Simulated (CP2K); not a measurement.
# A workflow on C8H16 (SMILES C[C@@H]1CCC[C@@H](C)C1), part 2 of 3

CP2K 2026.2. Earlier steps stand in the parts before.

## (4) The doublet cation: a geometry optimisation at AM1 (run 3)

Contents of molecule.xyz:

```xyz
24

C      9.020266     6.896356     7.847536
C      9.076178     8.023680     8.855941
C      7.683952     8.454401     9.294477
C      6.951439     9.240584     8.227735
C      7.764514    10.428016     7.758286
C      9.131665     9.989778     7.255206
C      9.945799    11.187738     6.816828
C      9.871333     9.210321     8.332103
H      8.479937     6.019013     8.278311
H      8.487889     7.215555     6.919370
H     10.052832     6.575251     7.568514
H      9.614086     7.634037     9.768952
H      7.778640     9.087918    10.216072
H      7.083435     7.547874     9.567890
H      6.727287     8.571789     7.355221
H      5.970191     9.597543     8.636808
H      7.217181    10.959846     6.937309
H      7.893990    11.154186     8.603216
H      8.981814     9.313828     6.365956
H     10.939051    10.859819     6.426271
H     10.115449    11.884286     7.673063
H      9.411681    11.744237     6.009563
H     10.849763     8.849390     7.920074
H     10.098278     9.898736     9.188898
```

Contents of molecule.inp:

```
&GLOBAL
  PROJECT molecule
  RUN_TYPE GEO_OPT
  PRINT_LEVEL LOW
&END

&FORCE_EVAL
  METHOD Quickstep
  &DFT
    CHARGE 1
    MULTIPLICITY 2
    LSD T
    &QS
      METHOD AM1
      EPS_DEFAULT 1.0E-10
      &SE
        &COULOMB
          CUTOFF [angstrom] 50
          RC_RANGE [angstrom] 0
        &END
        &EXCHANGE
          CUTOFF [angstrom] 50
          RC_RANGE [angstrom] 0
        &END
      &END
    &END
    # no periodic images
    &POISSON
      PERIODIC NONE
      POISSON_SOLVER ANALYTIC
    &END
    # self-consistent field
    &SCF
      SCF_GUESS ATOMIC
      EPS_SCF 1.0E-06
      MAX_SCF 80
      ADDED_MOS 8
      &DIAGONALIZATION
        ALGORITHM STANDARD
      &END
      &MIXING
        METHOD DIRECT_P_MIXING
        ALPHA 0.4
      &END
    &END
    # extra output
    &PRINT
      &MOMENTS
        PERIODIC F
        REFERENCE COM
        MAX_MOMENT 1
      &END
      &MULLIKEN OFF
      &END
      &HIRSHFELD OFF
      &END
    &END
  &END
  # atoms, cell and kinds
  &SUBSYS
    # box in angstrom
    &CELL
      ABC 17 17.9 16.2
      PERIODIC NONE
    &END
    &TOPOLOGY
      COORD_FILE_NAME molecule.xyz
      COORD_FILE_FORMAT XYZ
      &CENTER_COORDINATES
      &END
    &END
  &END
&END

&MOTION
  &GEO_OPT
    OPTIMIZER BFGS
    MAX_ITER 100
    MAX_FORCE 4.5E-04
    RMS_FORCE 3.0E-04
  &END
  # extra output
  &PRINT
    &TRAJECTORY
      &EACH
        GEO_OPT 1
      &END
    &END
    &FORCES ON
      &EACH
        GEO_OPT 1
      &END
    &END
    &RESTART OFF
    &END
    &RESTART_HISTORY OFF
    &END
  &END
&END
```

Launch:

```
$ OMP_NUM_THREADS=1 cp2k.psmp -i molecule.inp -o molecule.out
```

The log of the run:

```text
CP2K| version string:                                       CP2K version 2026.2
 CP2K| Input file name                                              molecule.inp

 GLOBAL| Basis set file name                                           BASIS_SET
 GLOBAL| Potential file name                                           POTENTIAL
 GLOBAL| Coordinate file name                                       molecule.xyz
 GLOBAL| Method name                                                        CP2K
 GLOBAL| Project name                                                   molecule
 GLOBAL| Run type                                                        GEO_OPT
 GLOBAL| FFT library                                                       FFTW3
 GLOBAL| Diagonalization library                                       ScaLAPACK
 GLOBAL| Global print level                                                  LOW
 GLOBAL| Total number of message passing processes                             1
 GLOBAL| Number of threads for this process                                    1
 GLOBAL| CPU model name                                                  UNKNOWN

 GENERATE|  Preliminary Number of Bonds generated:                             0
 GENERATE|  Achieved consistency in connectivity generation.

                                   2008 - 2015

 SEMIEMPIRICAL|                             Coulomb Integral cutoff/taper values
 SEMIEMPIRICAL| Cutoff [a.u.]                                             94.486
 SEMIEMPIRICAL| Taper  [a.u.]                                             94.486
 SEMIEMPIRICAL| Range  [a.u.]                                              0.000

 SEMIEMPIRICAL|                            Exchange Integral cutoff/taper values
 SEMIEMPIRICAL| Cutoff [a.u.]                                             94.486
 SEMIEMPIRICAL| Taper  [a.u.]                                             94.486
 SEMIEMPIRICAL| Range  [a.u.]                                              0.000

 TOTAL NUMBERS AND MAXIMUM NUMBERS

  Total number of            - Atomic kinds:                                   2
                             - Atoms:                                         24
                             - Shell sets:                                    32
                             - Shells:                                        32
                             - Primitive Cartesian functions:                192
                             - Cartesian basis functions:                     48
                             - Spherical basis functions:                     48

  Maximum angular momentum of the orbital basis functions:                     1

 SCF PARAMETERS         Density guess:                                    ATOMIC
                        --------------------------------------------------------
                        max_scf:                                              80
                        max_scf_history:                                       0
                        max_diis:                                              4
                        --------------------------------------------------------
                        eps_scf:                                        1.00E-06
                        eps_scf_history:                                0.00E+00
                        eps_diis:                                       1.00E-01
                        eps_eigval:                                     1.00E-05
                        --------------------------------------------------------
                        level_shift [a.u.]:                             0.000000
                        added MOs                                         8    8
                        --------------------------------------------------------
                        Mixing method:                           DIRECT_P_MIXING
                        --------------------------------------------------------
                        No outer SCF

 BFGS| Use rational function optimization for step estimation:                NO
 BFGS| Use model Hessian for initial guess:                                  YES
 BFGS| Restart Hessian:                                                       NO
 BFGS| Trust radius:                                                       0.472

 *******************************************************************************
 ***                     STARTING GEOMETRY OPTIMIZATION                      ***
 ***                                   BFGS                                  ***
 *******************************************************************************

 Extrapolation method: initial_guess

 Spin 1

 Number of electrons:                                                         24
 Number of occupied orbitals:                                                 24
 Number of molecular orbitals:                                                32

 Spin 2

 Number of electrons:                                                         23
 Number of occupied orbitals:                                                 23
 Number of molecular orbitals:                                                31

 Number of orbital functions:                                                 48
 Number of independent orbital functions:                                     48

 SCF WAVEFUNCTION OPTIMIZATION

[... 74 lines left out ...]
  Total energy [eV]:                                        -1236.03267631201152
[... 78 lines left out ...]
 SE_DIPOLE| Moment [a.u.]          -0.14525494       0.54893801      -0.50296419
[... 58 lines left out ...]
  Step     Update method      Time    Convergence         Total energy    Change
[... 57 lines left out ...]
 OPT| RMS step size is converged                                              NO
[... 69 lines left out ...]
 SE_DIPOLE| Derivative [a.u.]       0.00000000       0.00000000       0.00000000
[... 82 lines left out ...]
  Total energy [eV]:                                        -1236.35656549194323
[... 33 lines left out ...]
 OPT| Maximum gradient is converged                                           NO
[... 79 lines left out ...]
 OPT| Convergence limit for maximum step size                       0.0030000000
[... 70 lines left out ...]
 SE_DIPOLE| Dipole type                                             non-periodic
[... 32 lines left out ...]
 OPT| RMS gradient is converged                                               NO
[... 81 lines left out ...]
 OPT| Convergence limit for RMS step size                           0.0015000000
[... 64 lines left out ...]
 SE_DIPOLE| Moment [Debye]         -1.44213164      -0.64175029      -0.00396743
[... 75 lines left out ...]
  *** SCF run converged in    15 steps ***
[... 39 lines left out ...]
 OPT| Convergence limit for maximum gradient                        0.0004500000
[... 70 lines left out ...]
 OPT| Total energy [hartree]                                      -45.4363096482
[... 75 lines left out ...]
  Heat of formation [kcal/mol]:                               182.51594732897300
[... 33 lines left out ...]
 OPT| Convergence limit for RMS gradient                            0.0003000000
[... 76 lines left out ...]
 OPT| Maximum step size is converged                                          NO
[... 68 lines left out ...]
 SE_DIPOLE| Moment [a.u.]          -0.74596998      -0.67545657       0.28095000
[... 58 lines left out ...]
  Step     Update method      Time    Convergence         Total energy    Change
[... 66 lines left out ...]
 OPT| Maximum step size is converged                                          NO
[... 67 lines left out ...]
 SE_DIPOLE| Moment [a.u.]          -0.78932098      -0.78522852       0.36450452
[... 58 lines left out ...]
  Step     Update method      Time    Convergence         Total energy    Change
[... 48 lines left out ...]
 OPT| RMS step size is converged                                              NO
[... 62 lines left out ...]
 SE_DIPOLE| Derivative [a.u.]       0.00000000       0.00000000       0.00000000
[... 76 lines left out ...]
  Total energy [eV]:                                        -1236.45986361686437
[... 33 lines left out ...]
 OPT| Maximum gradient is converged                                          YES
[... 79 lines left out ...]
 OPT| Convergence limit for maximum step size                       0.0030000000
[... 64 lines left out ...]
 SE_DIPOLE| Dipole type                                             non-periodic
[... 32 lines left out ...]
 OPT| RMS gradient is converged                                              YES
[... 74 lines left out ...]
 OPT| Convergence limit for RMS step size                           0.0015000000
[... 61 lines left out ...]
 SE_DIPOLE| Moment [Debye]         -2.00579167      -2.01279440       0.94193461
[... 70 lines left out ...]
  *** SCF run converged in    10 steps ***
[... 39 lines left out ...]
 OPT| Convergence limit for maximum gradient                        0.0004500000
[... 66 lines left out ...]
 OPT| Total energy [hartree]                                      -45.4390740140
[... 71 lines left out ...]
  Heat of formation [kcal/mol]:                               180.85696199167617
[... 33 lines left out ...]
 OPT| Convergence limit for RMS gradient                            0.0003000000
[... 72 lines left out ...]
 OPT| Maximum step size is converged                                          NO
[... 64 lines left out ...]
 SE_DIPOLE| Moment [a.u.]          -0.78915428      -0.79184287       0.37193853
[... 58 lines left out ...]
  Step     Update method      Time    Convergence         Total energy    Change
[... 49 lines left out ...]
 OPT| RMS step size is converged                                              NO
[... 62 lines left out ...]
 SE_DIPOLE| Derivative [a.u.]       0.00000000       0.00000000       0.00000000
[... 74 lines left out ...]
  Total energy [eV]:                                        -1236.46025792112368
[... 1 line left out ...]
  Atomic reference energy [eV]:                              1244.30281557186549
  Heat of formation [kcal/mol]:                               180.85369015835983

 SE_DIPOLE| Dipole type                                             non-periodic
 SE_DIPOLE| Moment [a.u.]          -0.78969381      -0.79171205       0.37282290
 SE_DIPOLE| Moment [Debye]         -2.00720125      -2.01233112       0.94762119
 SE_DIPOLE| Derivative [a.u.]       0.00000000       0.00000000       0.00000000

 ENERGY| Total FORCE_EVAL ( QS ) energy [hartree]            -45.439080365744303

 OPT| **************************************************************************
 OPT| Step number                                                             48
 OPT| Optimization method                                                   BFGS
 OPT| Total energy [hartree]                                      -45.4390803657
 OPT| Effective energy change [hartree]                            -0.0000004002
 OPT| Predicted energy change [hartree]                            -0.0000002805
 OPT| Scaling factor                                                0.0000000000
 OPT| Step size                                                     0.0028892870
 OPT| Trust radius                                                  0.4724315332
 OPT| Decrease in energy                                                     YES
 OPT| Used time [s]                                                        0.077
 OPT|
 OPT| Maximum step size                                             0.0028892870
 OPT| Convergence limit for maximum step size                       0.0030000000
 OPT| Maximum step size is converged                                         YES
 OPT|
 OPT| RMS step size                                                 0.0007891262
 OPT| Convergence limit for RMS step size                           0.0015000000
 OPT| RMS step size is converged                                             YES
 OPT|
 OPT| Maximum gradient                                              0.0001105649
 OPT| Convergence limit for maximum gradient                        0.0004500000
 OPT| Maximum gradient is converged                                          YES
 OPT|
 OPT| RMS gradient                                                  0.0000293179
 OPT| Convergence limit for RMS gradient                            0.0003000000
 OPT| RMS gradient is converged                                              YES
 OPT| **************************************************************************
 OPT| Estimated peak process memory after this step [MiB]                    141

 *******************************************************************************
 ***                    GEOMETRY OPTIMIZATION COMPLETED                      ***
 *******************************************************************************

 write_final_structure: Optimization converged, writing XYZ file gladly:
  molecule-FINAL-1_48.xyz

 write_final_structure: Optimization converged, writing CIF file gladly:
  molecule-FINAL-1_48.cif

 write_final_structure: Done!

                    Reevaluating energy at the minimum

 Extrapolation method: ASPC

 Spin 1

 Number of electrons:                                                         24
 Number of occupied orbitals:                                                 24
 Number of molecular orbitals:                                                32

 Spin 2

 Number of electrons:                                                         23
 Number of occupied orbitals:                                                 23
 Number of molecular orbitals:                                                31

 Number of orbital functions:                                                 48
 Number of independent orbital functions:                                     48

 SCF WAVEFUNCTION OPTIMIZATION

  Step     Update method      Time    Convergence         Total energy    Change
  ------------------------------------------------------------------------------
     1 P_Mix/Diag. 0.40E+00    0.0     0.00016412       -45.4390799300 -4.54E+01
     2 P_Mix/Diag. 0.40E+00    0.0     0.00012928       -45.4390800465 -1.16E-07
     3 DIIS/Diag.  0.16E-04    0.0     0.00018549       -45.4390801391 -9.26E-08
     4 DIIS/Diag.  0.27E-05    0.0     0.00000625       -45.4390803653 -2.26E-07
     5 DIIS/Diag.  0.48E-05    0.0     0.00001313       -45.4390803642  1.07E-09
     6 DIIS/Diag.  0.37E-06    0.0     0.00000100       -45.4390803657 -1.53E-09
     7 DIIS/Diag.  0.69E-07    0.0     0.00000007       -45.4390803657 -8.01E-12

  *** SCF run converged in     7 steps ***

  Core-core repulsion energy [eV]:                           5485.91898467025658
  Core Hamiltonian energy [eV]:                             -1857.56846088711495
  Two-electron integral energy [eV]:                        -9729.62156340870570
  Electronic energy [eV]:                                   -6722.37924259146712

  Total energy [eV]:                                        -1236.46025792121031

  Atomic reference energy [eV]:                              1244.30281557186549
  Heat of formation [kcal/mol]:                               180.85369015636232

 SE_DIPOLE| Dipole type                                             non-periodic
 SE_DIPOLE| Moment [a.u.]          -0.78969024      -0.79171972       0.37283002
 SE_DIPOLE| Moment [Debye]         -2.00719220      -2.01235060       0.94763929
 SE_DIPOLE| Derivative [a.u.]       0.00000000       0.00000000       0.00000000

 ENERGY| Total FORCE_EVAL ( QS ) energy [hartree]            -45.439080365745468

 MEMORY| Estimated peak process memory [MiB]                                 141

 -------------------------------------------------------------------------------
 -                                                                             -
 -                                T I M I N G                                  -
 -                                                                             -
 -------------------------------------------------------------------------------
 SUBROUTINE                       CALLS  ASD         SELF TIME        TOTAL TIME
                                MAXIMUM       AVERAGE  MAXIMUM  AVERAGE  MAXIMUM
 CP2K                                 1  1.0    0.004    0.004    5.597    5.597
 cp_geo_opt                           1  2.0    0.000    0.000    5.586    5.586
 geoopt_bfgs                          1  3.0    0.016    0.016    5.586    5.586
 cp_eval_at                          50  4.0    0.009    0.009    5.497    5.497
 qs_forces                           49  5.0    0.004    0.004    5.429    5.429
 qs_energies                         50  6.0    0.003    0.003    4.918    4.918
 scf_env_do_scf                      50  7.0    0.002    0.002    4.578    4.578
 scf_env_do_scf_inner_loop          665  8.0    0.043    0.043    4.575    4.575
 qs_scf_new_mos                     665  9.0    0.012    0.012    2.985    2.985
 calculate_dm_sparse               1428 10.0    0.011    0.011    1.718    1.718
 cp_dbcsr_plus_fm_fm_t             1428 11.0    0.020    0.020    1.697    1.697
 rebuild_ks_matrix                  714  9.8    0.002    0.002    1.649    1.649
 build_se_fock_matrix               714 10.8    0.015    0.015    1.647    1.647
 qs_ks_update_qs_env                665  9.0    0.004    0.004    1.378    1.378
 dbcsr_multiply_generic            1428 12.0    0.066    0.066    1.308    1.308
 -------------------------------------------------------------------------------

 -------------------------------------------------------------------------------
```

Wall time 6 s (1 thread of Arm Neoverse N1, shared host); peak memory 0.14 GiB.

The path in brief:

```csv
step,energy from the first frame kept (eV),largest force (eV/Å)
1,0.0000,0.8913
3,-0.0848,0.3754
5,-0.0977,0.2445
7,-0.1117,0.1845
9,-0.1181,0.1484
11,-0.1238,0.1327
13,-0.1381,0.2845
15,-0.1489,0.4117
17,-0.1707,0.2006
19,-0.1853,0.0627
21,-0.1902,0.0546
23,-0.1926,0.0418
25,-0.1936,0.0311
27,-0.1942,0.0300
29,-0.1945,0.0223
31,-0.1949,0.0279
33,-0.1951,0.0199
35,-0.1954,0.0247
37,-0.1956,0.0150
39,-0.1957,0.0122
41,-0.1957,0.0098
43,-0.1958,0.0125
45,-0.1959,0.0150
47,-0.1959,0.0057
49,-0.1959,0.0061
```

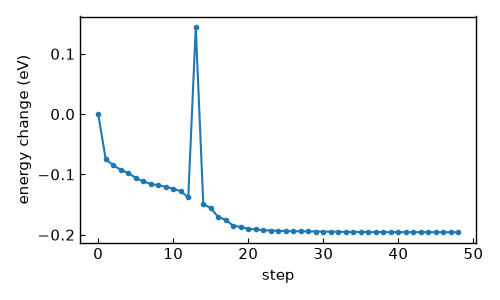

Energy along the run.

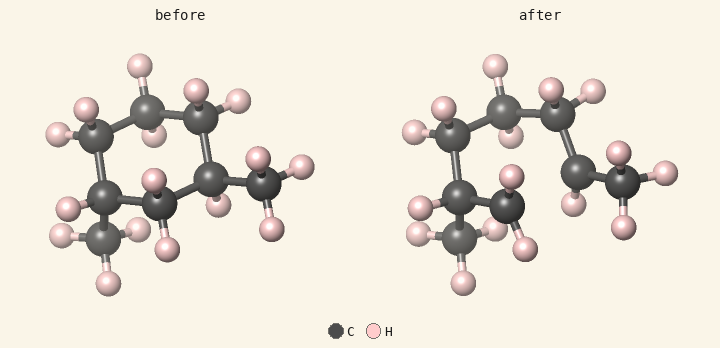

Before and after, at one scale.

After the run. Some bond lengths: C1–C2 1.514 Å, C2–C3 1.523 Å, C3–C4 1.513 Å, C4–C5 1.514 Å, C5–C6 1.469 Å, C6–C7 1.463 Å, C2–C8 1.466 Å, C1–H9 1.119 Å, C1–H10 1.117 Å, C1–H11 1.117 Å, C2–H12 1.149 Å, C3–H13 1.123 Å, C3–H14 1.124 Å, C4–H15 1.123 Å, C4–H16 1.125 Å, C5–H17 1.137 Å. Some angles: C1–C2–C3 112.6°, C1–C2–C8 113.9°, C3–C2–C8 113.0°, C2–C3–C4 113.3°, C3–C4–C5 112.3°, C4–C5–C6 113.7°, C5–C6–C7 120.2°, C1–C2–H12 106.9°, C3–C2–H12 106.4°, C8–C2–H12 103.1°. A long bond or contact: C6–C8 2.097 Å.

(Continued in part 3 of 3.)
